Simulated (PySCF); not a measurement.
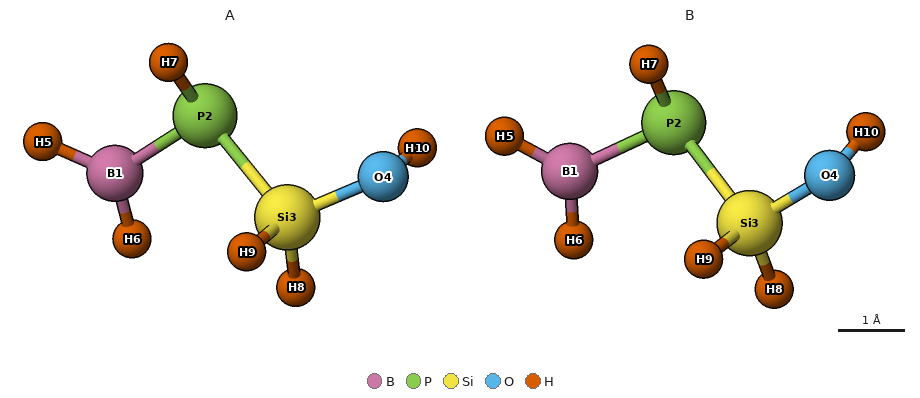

Two geometries of BSiPH6O, drawn at one scale. One is the start of a relaxation, the other its converged end. Style: ball-and-stick. Shown at a tilt.

All numbers below come from PySCF, PBE0-D3(BJ)/def2-SVP geometry optimisation, gas phase. 

Which geometry has the lower energy?

Answer. Structure A is the relaxed one. The start comes from GFN2-xTB. Its atoms were then displaced at random by about 0.01 Å. The atom that moves furthest after the best rigid fit is H10 (0.45 Å). By element the largest moves are H 0.45 Å, P 0.31 Å, O 0.22 Å, Si 0.15 Å, B 0.12 Å. Near-neighbour distances that change, for instance: Si3–O4 1.579 → 1.663 Å, B1–H5 1.139 → 1.206 Å, Si3–H8 1.456 → 1.494 Å, P2–H7 1.383 → 1.419 Å. Bond angles that change, for instance: Si3–O4–H10 124.6° → 116.3°, B1–P2–H7 103.1° → 108.3°, Si3–P2–H7 102.5° → 107.0°. After 9 geometry steps the energy has fallen by 28.9 kJ/mol.

Run time: the PBE0-D3(BJ)/def2-SVP geometry optimisation behind this (10 atoms in its input) took 36 s (wall time) on one thread of Intel Xeon Platinum 8259CL, with a peak memory of 0.39 GiB. The host was shared with other jobs, which can slow a run.
